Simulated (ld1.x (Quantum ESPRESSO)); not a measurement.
# A TM potential for Bi, from input to tests, part 2 of 2

Do these settings give a usable potential? It is generated, then checked for transferability, scattering, ghosts and hardness.

ld1.x (Quantum ESPRESSO) 7.5; LDA (PW92), scalar-relativistic. Earlier steps stand in the parts before.

## Step 3: Testing the new file in other configurations

File Bi.test.in:

```
 &input
   title='Bi', zed=83., rel=1, dft='PW', iswitch=2,
   config='[Xe] 4f14 5d10 6s2 6p3'
 /
 &test
   file_pseudo='Bi.UPF', nconf=10,
   configts(1)='5s2 5p6 5d10 6s2 6p3',
   configts(2)='5s2 5p6 5d10 6s2 6p2',
   configts(3)='5s2 5p6 5d10 6s2 6p1',
   configts(4)='5s2 5p6 5d10 6s2 6p0',
   configts(5)='5s2 5p6 5d10 6s0 6p5',
   configts(6)='5s2 5p6 5d10 6s2 6p2.5',
   configts(7)='5s2 5p5 5d10 6s2 6p3',
   configts(8)='5s2 5p6 5d10 6s2 6p3.3',
   configts(9)='5s2 5p6 5d10 6s2 6p3', lsdts(9)=1,
   configts(10)='5s2 5p6 5d10 6s2 6p2', lsdts(10)=1
 /
```

The run is started by

```console
$ ld1.x < Bi.test.in > Bi.test.out
```

Bi.test.out, the pseudopotential blocks:

```text
     ---------------------- Testing the pseudopotential ----------------------

     Bi
     scalar relativistic calculation

     atomic number is 83.00   valence charge is 23.00
     dft =PW   lsd =0 sic =0 latt =0  beta=0.20 tr2=1.0E-14
     mesh =1283 r(mesh) = 100.09897 xmin = -7.00 dx = 0.01250

     n l     nl             e AE (Ry)        e PS (Ry)    De AE-PS (Ry)
     1 0     5S   1( 2.00)      -11.61486      -11.61523        0.00037
     2 1     5P   1( 6.00)       -7.05294       -7.05313        0.00018
     3 2     5D   1(10.00)       -1.99832       -1.99833        0.00001
     2 0     6S   1( 2.00)       -1.08471       -1.10961        0.02490  !
     3 1     6P   1( 3.00)       -0.35049       -0.35532        0.00483

     eps = 6.2E-15  iter = 15

     Etot =  -43038.617659 Ry,  -21519.308829 Ha, -585570.224303 eV
     Etotps =  -705.633683 Ry,    -352.816842 Ha,   -9600.635351 eV

     Ekin =     133.125149 Ry,      66.562575 Ha,    1811.259927 eV
     Encl =    -887.555653 Ry,    -443.777827 Ha,  -12075.809845 eV
     Ehrt =     352.447867 Ry,     176.223933 Ha,    4795.297518 eV
     Ecxc =    -316.486813 Ry,    -158.243407 Ha,   -4306.022460 eV
     (Ecc =    -271.677254 Ry,    -135.838627 Ha,   -3696.357347 eV)
     Epseu=      12.835767 Ry,       6.417884 Ha,     174.639510 eV

     ---------------------- End of pseudopotential test ----------------------

     ---------------------- Testing the pseudopotential ----------------------

     Bi
     [...]
     n l     nl             e AE (Ry)        e PS (Ry)    De AE-PS (Ry)
     1 0     5S   1( 2.00)      -12.21742      -12.23201        0.01459  !
     2 1     5P   1( 6.00)       -7.65525       -7.66929        0.01404  !
     3 2     5D   1(10.00)       -2.59758       -2.61101        0.01343  !
     2 0     6S   1( 2.00)       -1.65013       -1.69146        0.04133  !
     3 1     6P   1( 2.00)       -0.86086       -0.88530        0.02444  !

     eps = 6.6E-15  iter = 11

     Etot =  -43038.018809 Ry,  -21519.009405 Ha, -585562.076538 eV
     Etotps =  -705.020158 Ry,    -352.510079 Ha,   -9592.287921 eV
     dEtot_ae =       0.598850 Ry
     dEtot_ps =       0.613525 Ry,   Delta E=      -0.014675 Ry

     [...]
     ---------------------- End of pseudopotential test ----------------------

     ---------------------- Testing the pseudopotential ----------------------

     Bi
     [...]
     n l     nl             e AE (Ry)        e PS (Ry)    De AE-PS (Ry)
     1 0     5S   1( 2.00)      -12.91388      -12.94124        0.02736  !
     2 1     5P   1( 6.00)       -8.35083       -8.37708        0.02625  !
     3 2     5D   1(10.00)       -3.28695       -3.31222        0.02527  !
     2 0     6S   1( 2.00)       -2.28721       -2.34682        0.05961  !
     3 1     6P   1( 1.00)       -1.43640       -1.48426        0.04786  !

     eps = 1.5E-15  iter = 12

     Etot =  -43036.875206 Ry,  -21518.437603 Ha, -585546.517025 eV
     Etotps =  -703.840293 Ry,    -351.920146 Ha,   -9576.235028 eV
     dEtot_ae =       1.742453 Ry
     dEtot_ps =       1.793391 Ry,   Delta E=      -0.050938 Ry

     [...]
     ---------------------- End of pseudopotential test ----------------------

     ---------------------- Testing the pseudopotential ----------------------

     Bi
     [...]
     n l     nl             e AE (Ry)        e PS (Ry)    De AE-PS (Ry)
     1 0     5S   1( 2.00)      -13.68374      -13.72311        0.03937  !
     2 1     5P   1( 6.00)       -9.11902       -9.15649        0.03746  !
     3 2     5D   1(10.00)       -4.04530       -4.08164        0.03634  !
     2 0     6S   1( 2.00)       -2.97491       -3.05716        0.08225  !
     3 1     6P   1( 0.00)       -2.05624       -2.13593        0.07969  !

     eps = 9.9E-15  iter = 10

     Etot =  -43035.132585 Ry,  -21517.566292 Ha, -585522.807458 eV
     Etotps =  -702.034137 Ry,    -351.017069 Ha,   -9551.661031 eV
     dEtot_ae =       3.485074 Ry
     dEtot_ps =       3.599546 Ry,   Delta E=      -0.114472 Ry

     [...]
     ---------------------- End of pseudopotential test ----------------------

     ---------------------- Testing the pseudopotential ----------------------

     Bi
     [...]
     n l     nl             e AE (Ry)        e PS (Ry)    De AE-PS (Ry)
     1 0     5S   1( 2.00)      -11.86452      -11.86950        0.00498
     2 1     5P   1( 6.00)       -7.30005       -7.30335        0.00330
     3 2     5D   1(10.00)       -2.22863       -2.23051        0.00188
     2 0     6S   1( 0.00)       -1.23152       -1.25825        0.02673  !
     3 1     6P   1( 5.00)       -0.44326       -0.44451        0.00125

     eps = 4.3E-15  iter = 15

     Etot =  -43037.094026 Ry,  -21518.547013 Ha, -585549.494217 eV
     Etotps =  -704.064091 Ry,    -352.032046 Ha,   -9579.279967 eV
     dEtot_ae =       1.523633 Ry
     dEtot_ps =       1.569592 Ry,   Delta E=      -0.045959 Ry

     [...]
     ---------------------- End of pseudopotential test ----------------------

     ---------------------- Testing the pseudopotential ----------------------

     Bi
     [...]
     n l     nl             e AE (Ry)        e PS (Ry)    De AE-PS (Ry)
     1 0     5S   1( 2.00)      -11.90249      -11.91018        0.00769  !
     2 1     5P   1( 6.00)       -7.34050       -7.34786        0.00735  !
     3 2     5D   1(10.00)       -2.28472       -2.29168        0.00696  !
     2 0     6S   1( 2.00)       -1.35660       -1.38957        0.03297  !
     3 1     6P   1( 2.50)       -0.59588       -0.61016        0.01428  !

     eps = 3.9E-15  iter = 13

     Etot =  -43038.382090 Ry,  -21519.191045 Ha, -585567.019223 eV
     Etotps =  -705.393252 Ry,    -352.696626 Ha,   -9597.364118 eV
     dEtot_ae =       0.235569 Ry
     dEtot_ps =       0.240431 Ry,   Delta E=      -0.004862 Ry

     [...]
     ---------------------- End of pseudopotential test ----------------------

     ---------------------- Testing the pseudopotential ----------------------

     Bi
     [...]
     n l     nl             e AE (Ry)        e PS (Ry)    De AE-PS (Ry)
     1 0     5S   1( 2.00)      -12.78856      -12.79441        0.00585  !
     2 1     5P   1( 5.00)       -8.17921       -8.18432        0.00511  !
     3 2     5D   1(10.00)       -3.01550       -3.02098        0.00548  !
     2 0     6S   1( 2.00)       -1.82676       -1.86577        0.03900  !
     3 1     6P   1( 3.00)       -0.96413       -0.98161        0.01748  !

     eps = 8.3E-15  iter = 15

     Etot =  -43031.022290 Ry,  -21515.511145 Ha, -585466.884042 eV
     Etotps =  -698.026307 Ry,    -349.013153 Ha,   -9497.131718 eV
     dEtot_ae =       7.595369 Ry
     dEtot_ps =       7.607377 Ry,   Delta E=      -0.012008 Ry

     [...]
     ---------------------- End of pseudopotential test ----------------------

     ---------------------- Testing the pseudopotential ----------------------

     Bi
     [...]
     n l     nl             e AE (Ry)        e PS (Ry)    De AE-PS (Ry)
     1 0     5S   1( 2.00)      -11.45802      -11.45387       -0.00415
     2 1     5P   1( 6.00)       -6.89610       -6.89182       -0.00427
     3 2     5D   1(10.00)       -1.84185       -1.83753       -0.00432
     2 0     6S   1( 2.00)       -0.93454       -0.95476        0.02022  !
     3 1     6P   1( 3.30)       -0.21480       -0.21433       -0.00047

     eps = 6.2E-15  iter = 16

     Etot =  -43038.702175 Ry,  -21519.351087 Ha, -585571.374200 eV
     Etotps =  -705.718878 Ry,    -352.859439 Ha,   -9601.794480 eV
     dEtot_ae =      -0.084516 Ry
     dEtot_ps =      -0.085194 Ry,   Delta E=       0.000679 Ry

     [...]
     ---------------------- End of pseudopotential test ----------------------

     ---------------------- Testing the pseudopotential ----------------------

     Bi
     [...]
     n l     nl             e AE (Ry)        e PS (Ry)    De AE-PS (Ry)
     1 0     5S   1( 1.00)      -11.60273      -11.60902        0.00629  !
     2 1     5P   1( 3.00)       -7.04162       -7.04742        0.00580  !
     3 2     5D   1( 5.00)       -1.99469       -1.99837        0.00368
     2 0     6S   1( 1.00)       -1.11538       -1.13388        0.01850  !
     3 1     6P   1( 3.00)       -0.38699       -0.38343       -0.00356
     1 0     5S   2( 1.00)      -11.59551      -11.60077        0.00526  !
     2 1     5P   2( 3.00)       -7.03311       -7.03831        0.00519  !
     3 2     5D   2( 5.00)       -1.97094       -1.97787        0.00693  !
     2 0     6S   2( 1.00)       -1.01872       -1.06436        0.04564  !
     3 1     6P   2( 0.00)       -0.27831       -0.30856        0.03025  !

     eps = 3.2E-15  iter = 19

     Etot =  -43038.697543 Ry,  -21519.348771 Ha, -585571.311178 eV
     Etotps =  -705.689537 Ry,    -352.844768 Ha,   -9601.395274 eV
     dEtot_ae =      -0.079884 Ry
     dEtot_ps =      -0.055853 Ry,   Delta E=      -0.024031 Ry

     [...]
     ---------------------- End of pseudopotential test ----------------------

     ---------------------- Testing the pseudopotential ----------------------

     Bi
     [...]
     n l     nl             e AE (Ry)        e PS (Ry)    De AE-PS (Ry)
     1 0     5S   1( 1.00)      -12.21439      -12.23140        0.01701  !
     2 1     5P   1( 3.00)       -7.65285       -7.66908        0.01623  !
     3 2     5D   1( 5.00)       -2.60125       -2.61527        0.01402  !
     2 0     6S   1( 1.00)       -1.68035       -1.71386        0.03352  !
     3 1     6P   1( 2.00)       -0.89574       -0.91015        0.01442  !
     1 0     5S   2( 1.00)      -12.20851      -12.22475        0.01624  !
     2 1     5P   2( 3.00)       -7.64590       -7.66171        0.01582  !
     3 2     5D   2( 5.00)       -2.58214       -2.59900        0.01686  !
     2 0     6S   2( 1.00)       -1.60410       -1.66057        0.05647  !
     3 1     6P   2( 0.00)       -0.80759       -0.85242        0.04483  !

     eps = 1.7E-16  iter = 21

     Etot =  -43038.062164 Ry,  -21519.031082 Ha, -585562.666413 eV
     Etotps =  -705.048912 Ry,    -352.524456 Ha,   -9592.679138 eV
     dEtot_ae =       0.555495 Ry
     dEtot_ps =       0.584771 Ry,   Delta E=      -0.029276 Ry

     [...]
     ---------------------- End of pseudopotential test ----------------------
```

The tests as a table, with energies relative to 5s2 5p6 5d10 6s2 6p3. Spin-polarised rows fill open shells by Hund's rule and count from the unpolarised reference.

| valence configuration | charge | ΔE all-electron (eV) | error AE − PS (meV) |
| --- | --- | --- | --- |
| 5s2 5p6 5d10 6s2 6p2 | +1 | 8.148 | -200 |
| 5s2 5p6 5d10 6s2 6p1 | +2 | 23.707 | -693 |
| 5s2 5p6 5d10 6s2 6p0 | +3 | 47.417 | -1557 |
| 5s2 5p6 5d10 6s0 6p5 | 0 | 20.730 | -625 |
| 5s2 5p6 5d10 6s2 6p2.5 | +0.5 | 3.205 | -66 |
| 5s2 5p5 5d10 6s2 6p3 | +1 | 103.340 | -163 |
| 5s2 5p6 5d10 6s2 6p3.3 | -0.3 | -1.150 | +9.2 |
| 5s2 5p6 5d10 6s2 6p3 (spin-polarised) | 0 | -1.087 | -327 |
| 5s2 5p6 5d10 6s2 6p2 (spin-polarised) | +1 | 7.558 | -398 |

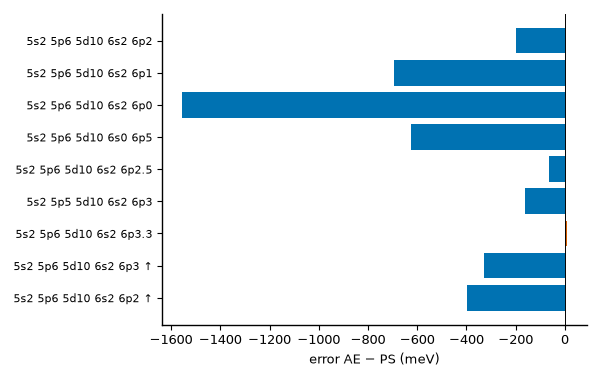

Error of the potential in each test configuration; ↑ marks spin-polarised tests.

## Step 4: Scattering by logarithmic derivatives

Taken from the files of the generation run. The phase is arctan(r·u′/u) with u = r·R, unwrapped, with energies in Ry. A pole is an energy at which the radial function vanishes at the test radius. The pseudo phase is shifted by a multiple of π to meet the all-electron one at the reference energy. Levels narrower than the energy grid can be missing from the poles. The last column is the largest difference on the grid between −1 and +1 Ry.

| channel | radius (bohr) | reference (Ry) | poles AE | poles PS | window around the reference with phases within 0.05 rad (Ry) | largest difference near zero (rad) |
| --- | --- | --- | --- | --- | --- | --- |
| s | 1.84 | -11.61 | -11.53, 5.00 | -11.53, 4.64 | below -1.5 | 0.077 |
| p | 1.84 | -7.05 | -6.78 | -6.78 | below 1.0 | 0.046 |
| d | 1.84 | -2.00 | -0.98 | -0.98 | below 4.6 | 0.002 |

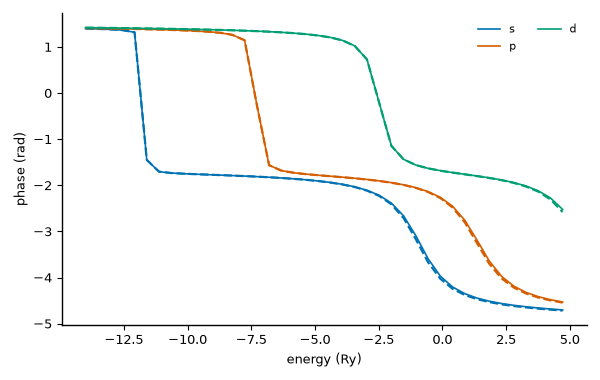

All-electron (solid) and pseudo (dashed) phases against energy.

## Step 5: Cutoff and ghost test in a Bessel basis

A separate test, outside the generator: the pseudo-atom's Hamiltonian at the reference potential is diagonalised in spherical Bessel functions j_l(qr) that vanish at 20 bohr, with q² up to the cutoff.

All-electron valence levels (Ry): 5p -7.0529, 6p -0.3505, 5d -1.9983, 5s -11.6149, 6s -1.0847. The lowest levels of each channel (Ry) by cutoff; the last column sums, over occupied levels, occupation times the distance from the level at 400 Ry. A positive value at high cutoff is not a bound level.

| cutoff (Ry) | p #1 | p #2 | d #1 | s #1 | s #2 | f #1 | Σ f·Δε (mRy) |
| --- | --- | --- | --- | --- | --- | --- | --- |
| 8 | -4.0958 | -0.1161 | -0.3048 | -8.9517 | -0.6645 | 0.1093 | 41614.1 |
| 15 | -6.1567 | -0.2516 | -0.9684 | -9.0909 | -0.7385 | 0.1093 | 21779.8 |
| 25 | -6.6527 | -0.3159 | -1.6530 | -9.7629 | -0.7933 | 0.1093 | 10311.1 |
| 40 | -6.7042 | -0.3205 | -1.9698 | -11.0212 | -0.9773 | 0.1093 | 3936.2 |
| 55 | -6.8834 | -0.3347 | -1.9974 | -11.4343 | -1.0691 | 0.1093 | 1532.7 |
| 90 | -7.0392 | -0.3537 | -1.9983 | -11.4980 | -1.0923 | 0.1093 | 358.4 |
| 120 | -7.0423 | -0.3545 | -1.9984 | -11.5621 | -1.0993 | 0.1093 | 194.0 |
| 180 | -7.0521 | -0.3552 | -1.9984 | -11.6103 | -1.1089 | 0.1093 | 17.7 |
| 260 | -7.0529 | -0.3553 | -1.9984 | -11.6134 | -1.1093 | 0.1093 | 5.6 |
| 400 | -7.0531 | -0.3553 | -1.9984 | -11.6151 | -1.1096 | 0.1093 | 0.0 |

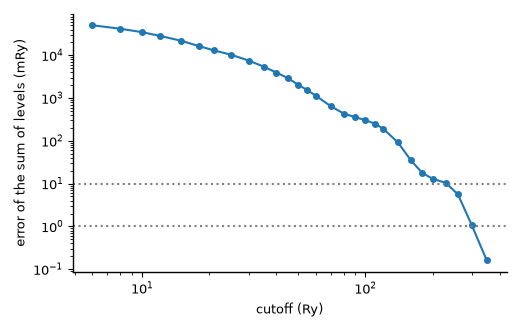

Occupation-weighted error of the valence levels against the cutoff; the dotted lines mark 10 and 1 mRy.

The sum stays within 10 mRy from 260 Ry and within 1 mRy only somewhere over 300 Ry. The sum leaves out empty levels, which can need more. Ghost test: no level below the all-electron spectrum of its channel (p, d, s, f tested).

## Step 6: Summary of results

This closing draws on all 2 parts.

| quantity | value |
| --- | --- |
| cutoffs for 10 and 1 mRy, occupied levels | 260 Ry and over 300 Ry |
| bound ghosts | none found |
| largest miss of a reference level | 339 meV (6s) |
| largest test error (AE − PS), unpolarised tests | -1557 meV, for 5s2 5p6 5d10 6s2 6p0 |
| largest phase difference near zero energy, channels read | 0.077 rad |

What this shows: Already in the reference configuration the 6s level is off by 339 meV; it has no partial wave or projector of its own. The worst unpolarised test, 5s2 5p6 5d10 6s2 6p0, is off by 1557 meV on 47.4 eV; by total energies transferability rates as poor. That test lies far up in energy; among those under 40 eV, nearer to bonding, the largest error is 693 meV. By its cutoff, 260 Ry for the looser tolerance, it is very hard. The tighter tolerance needs over 300 Ry, and converged work needs a cutoff nearer that. The slowest occupied level is 5s: taken alone it needs 300 Ry to come within 1 mRy, against 200 Ry for 5p. The Bessel-basis test finds no level below the valence levels. Near zero energy the largest phase difference among the channels read is 0.08 rad, in the s channel. Note that the frozen 4f shell (-153 eV) lies hardly deeper, if at all, than the valence 5s shell (-158 eV). These are tests on the free atom; a crystal test is still owed.

Cost: the calculation behind this took 2.4 s (wall time) on one thread of Arm Neoverse V1. The machine was shared with other jobs, which can slow a run.
